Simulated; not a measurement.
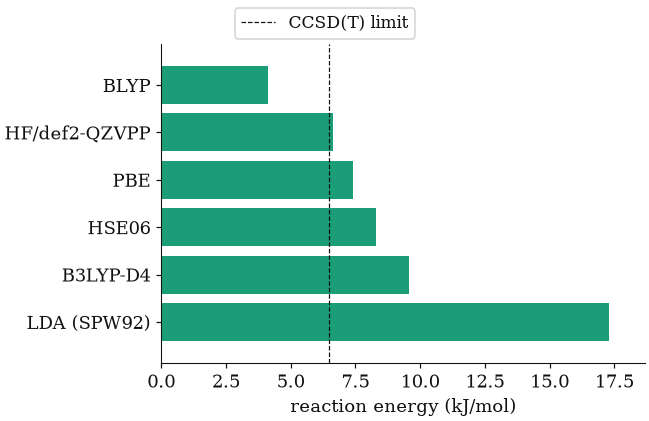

Electronic reaction energy of C₂H₅F₂NO (CNC(O)(F)F) + CH₄ (C) → C₂H₄F₂O (CC(O)(F)F) + CH₅N (CN) (SMILES in brackets) at several levels (functionals in def2-TZVPP unless a basis is named), isolated molecules at PBE0-D4 triple-zeta geometries, minima by their frequencies, no zero-point or thermal terms. The line is frozen-core CCSD(T) at the basis limit (MP2 extrapolated from triple and quadruple zeta, plus CCSD(T) less MP2 in a smaller set). No dispersion term is added to BLYP, PBE and HSE06.

### What do zero-point energy and temperature add?

Zero-point change 4.1 kJ/mol; at 298.15 K and 1 bar the CCSD(T) limit plus thermal terms gives an enthalpy of reaction of 9.1 and a free energy of 0.9 kJ/mol (harmonic PBE0-D4 modes, ideal gas).

### Give the values.

```csv
level,kJ/mol,less CCSD(T) limit
BLYP,4.1,−2.4
HF/def2-QZVPP,6.6,0.1
PBE,7.4,0.9
HSE06,8.3,1.8
B3LYP-D4,9.6,3.1
LDA (SPW92),17.3,10.8
CCSD(T) limit,6.5,0.0
```

Known limits of this run: one conformer of each flexible molecule.
